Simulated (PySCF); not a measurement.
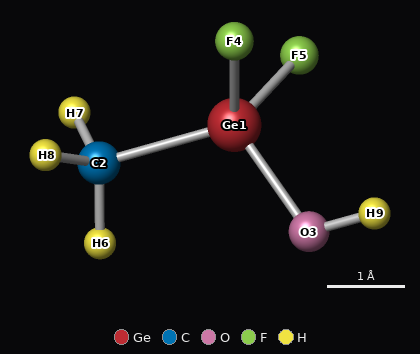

The input geometry (ball-and-stick view, seen at a tilt; atoms are numbered from 1 in the order of the input). Sticks mark near contacts. Bond lengths as drawn: C–Ge 1.91 Å, C–H 1.10 Å, F–Ge 1.73 Å, Ge–O 1.75 Å and H–O 0.96 Å.

**Run report: CH$_{4}$F$_{2}$GeO, spin–spin coupling calculation**

CH$_{4}$F$_{2}$GeO, SMILES [CH3][Ge]([OH])([F])[F], computed with B3LYP/pcJ-1 Ge:pcSseg-1 indirect spin-spin coupling, non-relativistic, gas phase (PySCF 2.14.0).

The geometry comes from this level: PBE0-D3(BJ)/def2-SVP.

The input:
```
{"job": {"kind": "j", "xc": "B3LYP", "basis": "pcJ-1"}, "charge": 0, "multiplicity": 1}
Ge    -0.471343    -0.357118     0.025659
C      1.322977     0.300885     0.060116
O     -1.620404     0.875248    -0.441148
F     -0.984238    -1.007829     1.545211
F     -0.654699    -1.709078    -1.039128
H      1.392869     1.185281    -0.587400
H      2.005927    -0.478582    -0.302381
H      1.591370     0.576778     1.088683
H     -2.538300     0.591594    -0.358146
```

The first line tells a small driver script what to run in PySCF; the rest is the geometry in Å.

Launch command:
```bash
OMP_NUM_THREADS=1 python <driver script> task.json out
```

What the program printed:
```
coarse grid: 38264 points
cycle   1  E = -2392.1211708033  dE = -2.710e-01  |g| = 1.484e+00  |ddm| = 2.730e+00
cycle   2  E = -2391.6561431003  dE =  4.650e-01  |g| = 2.295e+00  |ddm| = 2.060e+00
cycle   3  E = -2392.3830788806  dE = -7.269e-01  |g| = 1.951e-01  |ddm| = 1.400e+00
cycle   4  E = -2392.3882434227  dE = -5.165e-03  |g| = 1.000e-01  |ddm| = 1.648e-01
cycle   5  E = -2392.3899574082  dE = -1.714e-03  |g| = 1.858e-02  |ddm| = 6.437e-02
cycle   6  E = -2392.3900022617  dE = -4.485e-05  |g| = 7.294e-03  |ddm| = 1.292e-02
cycle   7  E = -2392.3900109329  dE = -8.671e-06  |g| = 1.054e-03  |ddm| = 4.924e-03
final grid: 80152 points
cycle   8  E = -2392.3899602187  dE =  3.443e-08  |g| = 1.240e-03  |ddm| = 1.965e-03
cycle   9  E = -2392.3899599028  dE =  3.159e-07  |g| = 1.730e-03  |ddm| = 2.198e-03
cycle  10  E = -2392.3899605745  dE = -6.717e-07  |g| = 1.889e-04  |ddm| = 1.242e-03
cycle  11  E = -2392.3899605795  dE = -4.990e-09  |g| = 4.753e-05  |ddm| = 1.221e-04
cycle  12  E = -2392.3899605798  dE = -3.220e-10  |g| = 5.559e-06  |ddm| = 2.465e-05
```

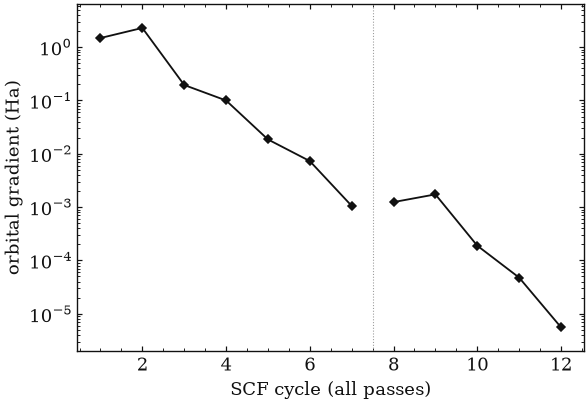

Convergence of the self-consistent field: orbital gradient against the SCF cycle. The dotted line marks the change from a coarse to the final integration grid. The first 7 cycles use a coarse grid, the final grid takes over at cycle 8, and the field converges after 12 cycles in all.

```
converged SCF energy = -2392.3899605798

Indirect spin-spin couplings (Hz)
  i      j    bonds     total        FC       PSO       DSO        SD
  1 C    2 O    2     -6.879    -7.339     0.367     0.064     0.028
  1 C    3 F    2      3.659     6.956    -4.514    -0.523     1.741
  1 C    4 F    2      5.043     8.582    -4.721    -0.507     1.689
  1 C    5 H    1    142.600   139.906     1.335     1.033     0.326
  1 C    6 H    1    143.321   140.634     1.323     1.033     0.331
  1 C    7 H    1    142.697   139.996     1.341     1.033     0.328
  1 C    8 H    3      3.312     3.745     0.461    -0.966     0.072
  2 O    3 F    2     19.926    11.848    12.645     0.295    -4.862
  2 O    4 F    2     15.639    10.195    10.430     0.301    -5.287
  2 O    5 H    3      0.270     0.185     0.092    -0.057     0.050
  2 O    6 H    3     -3.462    -3.745    -0.121     0.397     0.007
  2 O    7 H    3      0.018    -0.221    -0.029     0.232     0.036
  2 O    8 H    1    -80.855   -67.098   -12.229    -0.684    -0.844
  3 F    4 F    2   -100.522   -52.751   -87.616    -1.548    41.392
  3 F    5 H    3     10.086    12.369     0.637    -2.977     0.058
  3 F    6 H    3     -1.399     0.279     0.198    -1.751    -0.125
  3 F    7 H    3     -3.127    -2.277    -0.304     0.065    -0.612
  3 F    8 H    3     -3.601    -1.191    -1.243    -0.307    -0.859
  4 F    5 H    3      0.213     1.970     0.267    -1.854    -0.170
  4 F    6 H    3     -3.113    -2.116    -0.471     0.177    -0.703
  4 F    7 H    3      8.305    10.443     0.658    -2.877     0.081
  4 F    8 H    3     -4.238    -2.493    -0.412    -0.902    -0.432
  5 H    6 H    2    -13.422   -14.709     2.853    -1.773     0.208
  5 H    7 H    2    -13.714   -15.012     2.844    -1.758     0.212
  5 H    8 H    4     -0.488     0.193     1.811    -2.496     0.004
  6 H    7 H    2    -13.666   -14.964     2.851    -1.766     0.213
  6 H    8 H    4     -0.228     1.183     1.825    -3.236     0.001
  7 H    8 H    4     -1.153    -0.051     1.636    -2.733    -0.005
```

Results in brief:

- outcome: converged
- total energy: −2392.389961 hartree
- HOMO: −9.38 eV
- LUMO: −0.24 eV
- dipole moment: 1.92 D
- hardware: 1 CPU thread, shared host
- wall time: 19 s
- peak memory: 0.88 GiB

Remarks:

Spin–orbit coupling is left out, which matters for the heavy atoms.

Hardware used: one thread of AMD EPYC 9R45. The machine was shared with other jobs.
